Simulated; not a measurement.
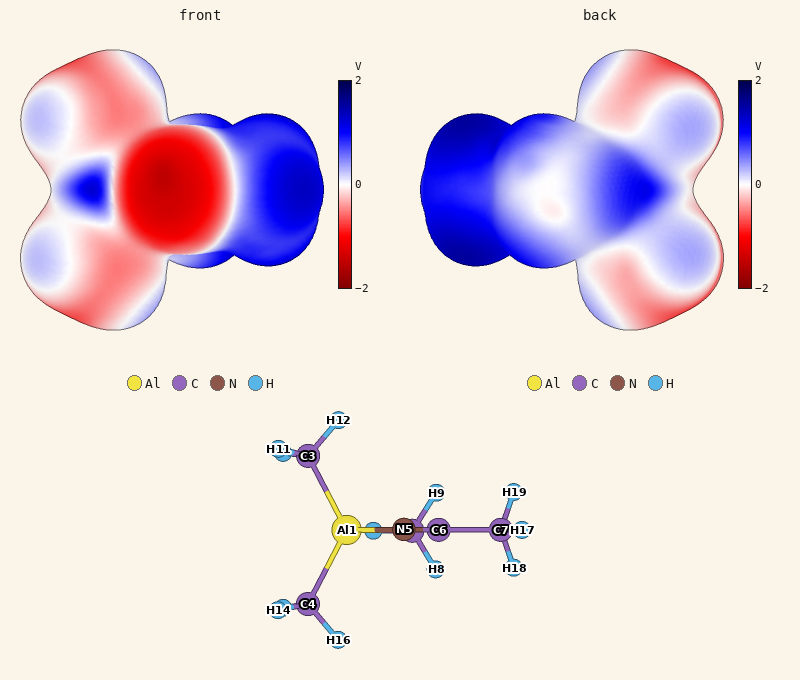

Figure. C5H12AlN. The molecular electrostatic potential painted on the density surface at 0.002 e/bohr³, seen from the front and from behind; red is negative and blue positive. The bare structure is drawn below in the same view.

A transition-state structure; geometry: PBE0-D4/def2-TZVP.

Theory: RKS PBE0-D4/def2-TZVPP.

```xyz
19

Al   -0.8267    0.4525   -0.0522
C     0.4577   -1.2596   -0.2489
C    -1.3650    0.9415   -1.8673
C    -2.0712    0.0318    1.3962
N     0.6609    1.5131    0.5650
C     1.3271    0.5251    0.4330
C     2.7048    0.0257    0.5885
H     0.7652   -1.8643    0.6026
H     1.1412   -1.3985   -1.0847
H    -0.5083   -1.6777   -0.5802
H    -1.8933    1.9002   -1.8792
H    -0.5075    1.0377   -2.5401
H    -2.0420    0.1990   -2.3029
H    -2.6683    0.9069    1.6721
H    -2.7748   -0.7568    1.1092
H    -1.5538   -0.3035    2.3001
H     3.3140    0.8507    0.9604
H     2.7393   -0.8035    1.2949
H     3.1005   -0.3202   -0.3664
```

> Which sites attract a positive test charge, and which a negative one?

A positive charge is drawn to the negative regions and a negative charge to the positive ones. The most negative region (about −1.4 V) lies over N5, the most positive (about +1.5 V) over H18 and H19. N5 is a likely acceptor of a hydrogen bond.

Timing: the PBE0-D4/def2-TZVPP run behind this (19 atoms in its input) needed 6.5 s of wall time on one NVIDIA H100 GPU, with 4 threads of AMD EPYC 7R13. Command: `dft run in.yaml --threads 4 --pin off --events-out ev --progress --plain --max-ram 66560MiB --backend cuda --devices 0, --max-vram 37GiB`. The host and GPU were shared, so the time is rough. The program was a development build.
